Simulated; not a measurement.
# Conductance against length: (CH2)2 chain with nitrile ends, between Ag (111) faces with adatoms, and longer members

Aim: the decay constant of the conductance with molecular length.

Calculated with an electronic-structure code; DFT PBE, plane waves, PAW; relaxation of a junction, electrodes held but for their tips, in the first sound run; inputs show where later runs differ.

**1. Starting point**

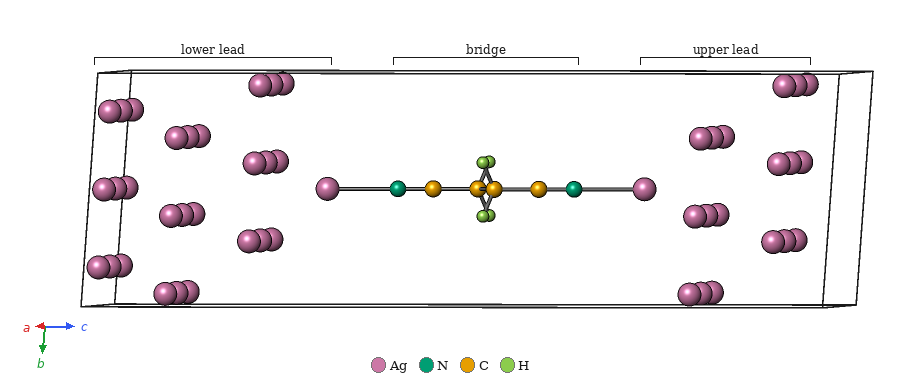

The cell as given, from the side, with the c axis across the page (silver pink, nitrogen teal, carbon orange, hydrogen green).

The cell holds 57 atoms: 47 Ag, 2 N, 4 C and 4 H. Cell: a = 8.803 Å, b = 8.803 Å, c = 24.526 Å, α = 90.0°, β = 90.0°, γ = 60.0°. Electrodes: Ag (111) 3x3 face with an adatom; the apex atoms were set 10.486 Å apart; the free molecule is N#CCCC#N. Regions: lower lead, 28 atoms (28 Ag); bridge, 10 atoms (2 N, 4 C and 4 H); upper lead, 19 atoms (19 Ag). The structure is stacked along c, and the current runs across the ab planes.

**2. Relaxing the junction, 57 atoms, molecule alkane C2, nitrile ends, units 2**

The bridge and the electrodes' tips relax, while 45 atoms stay at the lead's spacing, so that the ends still repeat as a lead.

input.yaml

```yaml
crystal:
  lattice:
    - [8.8034794258, 0.0, 0.0]
    - [4.4017397129, 7.6240368244, 0.0]
    - [0.0, 0.0, 24.5261945618]
  atoms:
    - { symbol: Ag, position: [0.833333333, 0.833333333, 0.0] }
    - { symbol: Ag, position: [0.833333333, 0.166666667, 0.0] }
    - { symbol: Ag, position: [0.833333333, 0.5, 0.0] }
    - { symbol: Ag, position: [0.166666667, 0.833333333, 0.0] }
    - { symbol: Ag, position: [0.166666667, 0.166666667, 0.0] }
    - { symbol: Ag, position: [0.166666667, 0.5, 0.0] }
    - { symbol: Ag, position: [0.5, 0.833333333, 0.0] }
    - { symbol: Ag, position: [0.5, 0.166666667, 0.0] }
    - { symbol: Ag, position: [0.5, 0.5, 0.0] }
    - { symbol: Ag, position: [0.944444444, 0.944444444, 0.097691617] }
    - { symbol: Ag, position: [0.944444444, 0.277777778, 0.097691617] }
    - { symbol: Ag, position: [0.944444444, 0.611111111, 0.097691617] }
    - { symbol: Ag, position: [0.277777778, 0.944444444, 0.097691617] }
    - { symbol: Ag, position: [0.277777778, 0.277777778, 0.097691617] }
    - { symbol: Ag, position: [0.277777778, 0.611111111, 0.097691617] }
    - { symbol: Ag, position: [0.611111111, 0.944444444, 0.097691617] }
    - { symbol: Ag, position: [0.611111111, 0.277777778, 0.097691617] }
    - { symbol: Ag, position: [0.611111111, 0.611111111, 0.097691617] }
    - { symbol: Ag, position: [0.055555556, 0.055555556, 0.195383235] }
    - { symbol: Ag, position: [0.055555556, 0.388888889, 0.195383235] }
    - { symbol: Ag, position: [0.055555556, 0.722222222, 0.195383235] }
    - { symbol: Ag, position: [0.388888889, 0.055555556, 0.195383235] }
    - { symbol: Ag, position: [0.388888889, 0.388888889, 0.195383235] }
    - { symbol: Ag, position: [0.388888889, 0.722222222, 0.195383235] }
    - { symbol: Ag, position: [0.722222222, 0.055555556, 0.195383235] }
    - { symbol: Ag, position: [0.722222222, 0.388888889, 0.195383235] }
    - { symbol: Ag, position: [0.722222222, 0.722222222, 0.195383235] }
    - { symbol: Ag, position: [0.5, 0.5, 0.286236439] }
    - { symbol: "N", position: [0.462834164, 0.499999919, 0.379521324] }
    - { symbol: C, position: [0.444187478, 0.499999878, 0.426323822] }
    - { symbol: C, position: [0.423310052, 0.499999838, 0.485628818] }
    - { symbol: C, position: [0.576689954, 0.499999847, 0.514371174] }
    - { symbol: C, position: [0.555812565, 0.499999864, 0.573676173] }
    - { symbol: "N", position: [0.537165864, 0.499999909, 0.620478673] }
    - { symbol: H, position: [0.299304866, 0.615427351, 0.497739002] }
    - { symbol: H, position: [0.414732384, 0.384572321, 0.497739001] }
    - { symbol: H, position: [0.700695131, 0.384572323, 0.502260986] }
    - { symbol: H, position: [0.585267564, 0.615427384, 0.502260973] }
    - { symbol: Ag, position: [0.5, 0.5, 0.713763561] }
    - { symbol: Ag, position: [0.277777778, 0.277777778, 0.804616765] }
    - { symbol: Ag, position: [0.277777778, 0.611111111, 0.804616765] }
    - { symbol: Ag, position: [0.277777778, 0.944444444, 0.804616765] }
    - { symbol: Ag, position: [0.611111111, 0.277777778, 0.804616765] }
    - { symbol: Ag, position: [0.611111111, 0.611111111, 0.804616765] }
    - { symbol: Ag, position: [0.611111111, 0.944444444, 0.804616765] }
    - { symbol: Ag, position: [0.944444444, 0.277777778, 0.804616765] }
    - { symbol: Ag, position: [0.944444444, 0.611111111, 0.804616765] }
    - { symbol: Ag, position: [0.944444444, 0.944444444, 0.804616765] }
    - { symbol: Ag, position: [0.388888889, 0.388888889, 0.902308383] }
    - { symbol: Ag, position: [0.388888889, 0.722222222, 0.902308383] }
    - { symbol: Ag, position: [0.388888889, 0.055555556, 0.902308383] }
    - { symbol: Ag, position: [0.722222222, 0.388888889, 0.902308383] }
    - { symbol: Ag, position: [0.722222222, 0.722222222, 0.902308383] }
    - { symbol: Ag, position: [0.722222222, 0.055555556, 0.902308383] }
    - { symbol: Ag, position: [0.055555556, 0.388888889, 0.902308383] }
    - { symbol: Ag, position: [0.055555556, 0.722222222, 0.902308383] }
    - { symbol: Ag, position: [0.055555556, 0.055555556, 0.902308383] }
kpoints:
  mp_grid: { grid: [2, 2, 1] }
scf:
  occupations: { method: fermi_dirac, width: 0.1 }
hamiltonian:
  xc: pbe
relax:
  constraints:
    - { sites: [0, 1, 2, 3, 4, 5, 6, 7, 8, 9, 10, 11, 12, 13, 14, 15, 16, 17, 18, 19, 20, 21, 22, 23, 24, 25, 26, 39, 40, 41, 42, 43, 44, 45, 46, 47, 48, 49, 50, 51, 52, 53, 54, 55, 56] }
  f_tol: 0.05
  max_steps: 35
```

Command:

```bash
$ dft run input.yaml --threads 16 --pin off --max-ram 61440MiB --backend cuda --events-out ev --progress --plain --runs-dir out --max-vram 78GiB
```

Numbers of over 12 decimals in the logs are rounded to 6 here.

Log:

```text
Warning: the atoms were moved onto the symmetric positions of the space group found under crystal.symmetry.tolerance 1.0e-5 (fractional; no operation is sought that the atoms, as they stand in a round, miss by more than twice it, and no atom is moved by as much as it), and the run uses the moved positions. Before a round's move an operation carried an atom to 2.51e-6 Å from where it should land, the largest such dist [...]
[...]
SCF 1 converged in 10 iterations: F = -358581.482424 eV  dr2 = 2.84e-6
[...]
SCF 2 converged in 6 iterations: F = -358581.505024 eV  dr2 = 9.10e-7
[...]
SCF 3 converged in 6 iterations: F = -358581.512955 eV  dr2 = 1.40e-6
[...]
SCF 4 converged in 9 iterations: F = -358581.520791 eV  dr2 = 2.07e-8
[...]
SCF 5 converged in 9 iterations: F = -358581.525035 eV  dr2 = 1.53e-8
[...]
SCF 6 converged in 6 iterations: F = -358581.526331 eV  dr2 = 1.30e-6
[...]
SCF 7 converged in 6 iterations: F = -358581.526564 eV  dr2 = 8.31e-8
[...]
SCF converged after 6 iterations
[...]
atom  56  Ag     0.04676996    -0.02648909     0.05034248
  atom  57  Ag     0.00873127     0.00594015     0.05840424
  max |Σ_I F_I| component: 8.33e-17 eV/Å
--- Relaxed structure (7 steps of the walk, 7 accepted, 0 SCFs on fresh bases) ---
  F+E_penalty+E_count = -358581.52656447 eV   max|allowed force component| = 2.738e-2 eV/Å
  atoms:
    - { symbol: Ag, position: [0.833333, 0.833333333, -8.886653610744005e-18] }
    - { symbol: Ag, position: [0.833333, 0.166666667, -8.886653610744005e-18] }
    - { symbol: Ag, position: [0.833333, 0.5, -8.886653610744005e-18] }
    - { symbol: Ag, position: [0.166667, 0.833333333, -8.886653610744005e-18] }
    - { symbol: Ag, position: [0.166666667, 0.166666667, -8.886653610744005e-18] }
    - { symbol: Ag, position: [0.166667, 0.5, -8.886653610744005e-18] }
    - { symbol: Ag, position: [0.500000, 0.833333333, -8.886653610744005e-18] }
    - { symbol: Ag, position: [0.5, 0.166666667, -8.886653610744005e-18] }
    - { symbol: Ag, position: [0.500000, 0.5, -8.886653610744005e-18] }
    - { symbol: Ag, position: [0.944444, 0.944444444, 0.097692] }
    - { symbol: Ag, position: [0.944444, 0.277777778, 0.097692] }
    - { symbol: Ag, position: [0.944444, 0.611111111, 0.097692] }
    - { symbol: Ag, position: [0.277778, 0.944444444, 0.097692] }
    - { symbol: Ag, position: [0.277778, 0.277777778, 0.097692] }
    - { symbol: Ag, position: [0.277778, 0.611111111, 0.097692] }
    - { symbol: Ag, position: [0.611111111, 0.944444444, 0.097692] }
    - { symbol: Ag, position: [0.611111, 0.277777778, 0.097692] }
    - { symbol: Ag, position: [0.611111, 0.611111111, 0.097692] }
    - { symbol: Ag, position: [0.055556, 0.055556, 0.195383235] }
    - { symbol: Ag, position: [0.055556, 0.388889, 0.195383235] }
    - { symbol: Ag, position: [0.055556, 0.722222, 0.195383235] }
    - { symbol: Ag, position: [0.388889, 0.055556, 0.195383235] }
    - { symbol: Ag, position: [0.388889, 0.388889, 0.195383235] }
    - { symbol: Ag, position: [0.388889, 0.722222, 0.195383235] }
    - { symbol: Ag, position: [0.722222222, 0.055556, 0.195383235] }
    - { symbol: Ag, position: [0.722222222, 0.388889, 0.195383235] }
    - { symbol: Ag, position: [0.722222, 0.722222, 0.195383235] }
    - { symbol: Ag, position: [0.500866, 0.500040, 0.285324] }
    - { symbol: N, position: [0.505107, 0.500001, 0.378177] }
    - { symbol: C, position: [0.470787, 0.499960, 0.423910] }
    - { symbol: C, position: [0.428942, 0.499908, 0.481335] }
    - { symbol: C, position: [0.571058, 0.500092, 0.518665] }
    - { symbol: C, position: [0.529213, 0.500040, 0.576090] }
    - { symbol: N, position: [0.494893, 0.499999, 0.621823] }
    - { symbol: H, position: [0.300363, 0.615819, 0.489685] }
    - { symbol: H, position: [0.416590, 0.383815, 0.489686] }
    - { symbol: H, position: [0.699637, 0.384181, 0.510315] }
    - { symbol: H, position: [0.583410, 0.616185, 0.510314] }
    - { symbol: Ag, position: [0.499134, 0.499960, 0.714676] }
    - { symbol: Ag, position: [0.277778, 0.277777778, 0.804617] }
    - { symbol: Ag, position: [0.277778, 0.611111111, 0.804617] }
    - { symbol: Ag, position: [0.277778, 0.944444444, 0.804617] }
    - { symbol: Ag, position: [0.611111, 0.277777778, 0.804617] }
    - { symbol: Ag, position: [0.611111, 0.611111111, 0.804617] }
    - { symbol: Ag, position: [0.611111111, 0.944444444, 0.804617] }
    - { symbol: Ag, position: [0.944444, 0.277777778, 0.804617] }
    - { symbol: Ag, position: [0.944444, 0.611111111, 0.804617] }
    - { symbol: Ag, position: [0.944444, 0.944444444, 0.804617] }
    - { symbol: Ag, position: [0.388889, 0.388889, 0.902308] }
    - { symbol: Ag, position: [0.388889, 0.722222, 0.902308] }
    - { symbol: Ag, position: [0.388889, 0.055556, 0.902308] }
    - { symbol: Ag, position: [0.722222222, 0.388889, 0.902308] }
    - { symbol: Ag, position: [0.722222, 0.722222, 0.902308] }
    - { symbol: Ag, position: [0.722222222, 0.055556, 0.902308] }
    - { symbol: Ag, position: [0.055556, 0.388889, 0.902308] }
    - { symbol: Ag, position: [0.055556, 0.722222, 0.902308] }
    - { symbol: Ag, position: [0.055556, 0.055556, 0.902308] }
```

Elapsed: 9.7 s, on 1 × NVIDIA GB200 with 16 threads of Arm Neoverse V2, shared host; peak memory 1.7 GiB.

This run has no spin polarisation although its electron count is odd.

Step by step:

| step | energy less that of the first step (eV) | largest force component (eV/Å) |
| --- | --- | --- |
| 1 | 0.0000 | 0.5818 |
| 2 | -0.0226 | 0.2602 |
| 3 | -0.0305 | 0.0506 |
| 4 | -0.0384 | 0.1405 |
| 5 | -0.0426 | 0.1360 |
| 6 | -0.0439 | 0.0643 |
| 7 | -0.0441 | 0.0274 |

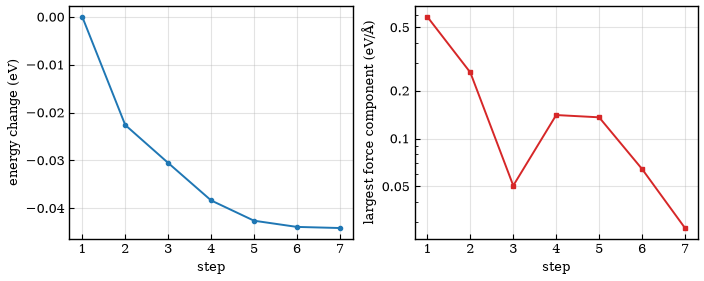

Energy and largest force along the relaxation.

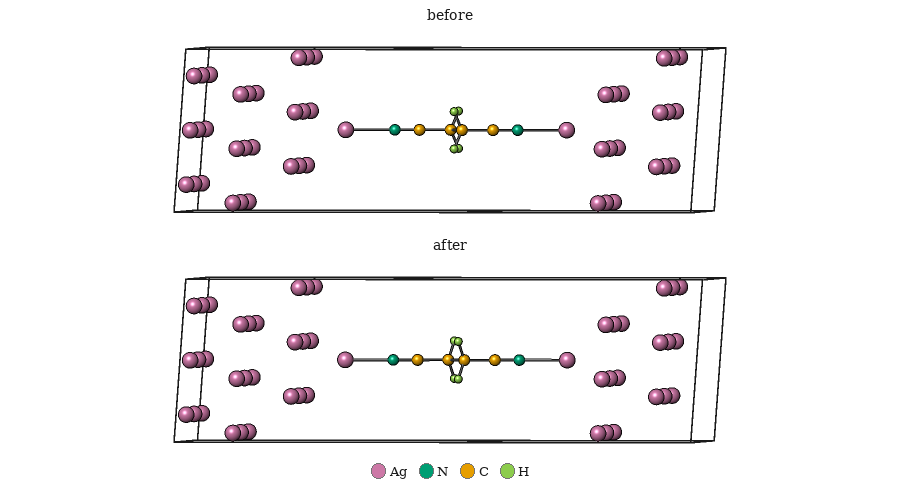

Before and after, at one scale.

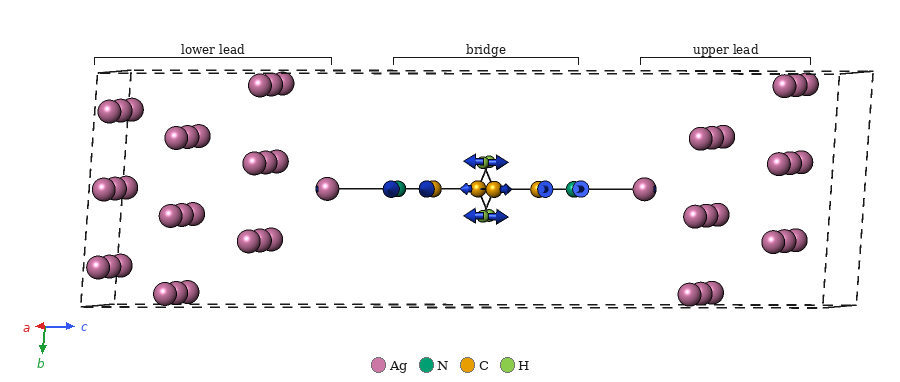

Displacements in the relaxation, exaggerated; the longest in the cell stands for 0.37 Å.

The atoms that moved most (Å):

| atom | dx | dy | dz | length |
| --- | --- | --- | --- | --- |
| N29 | 0.372 | 0.000 | -0.033 | 0.374 |
| N34 | -0.372 | 0.000 | 0.033 | 0.374 |
| C30 | 0.234 | 0.000 | -0.059 | 0.241 |
| C33 | -0.234 | 0.000 | 0.059 | 0.241 |
| H38 | -0.013 | 0.006 | 0.198 | 0.198 |
| H36 | 0.013 | -0.006 | -0.197 | 0.198 |
| H37 | -0.011 | -0.003 | 0.198 | 0.198 |
| H35 | 0.011 | 0.003 | -0.198 | 0.198 |

This step gave:

| Quantity | Value |
| --- | --- |
| energy at zero smearing | -358581.1150 eV |

The largest force component on a free atom ends at 0.027 eV/Å, under the limit of 0.05. The apex atoms end 10.53 Å apart, and their nearest bridge atoms lie at 2.28 Å (Ag–N) and 2.28 Å (Ag–N).

[end of part 1 of 5]

[Logs are printed without paths, hosts, clocks, repeated set-up lines and the standing remarks that a program may print on its own settings, such as how far it seeks lower states.]

[Hosts, paths, dates, database ids (printed as entryN), source tags and the programs' standing remarks are cut or masked in the printed files.]
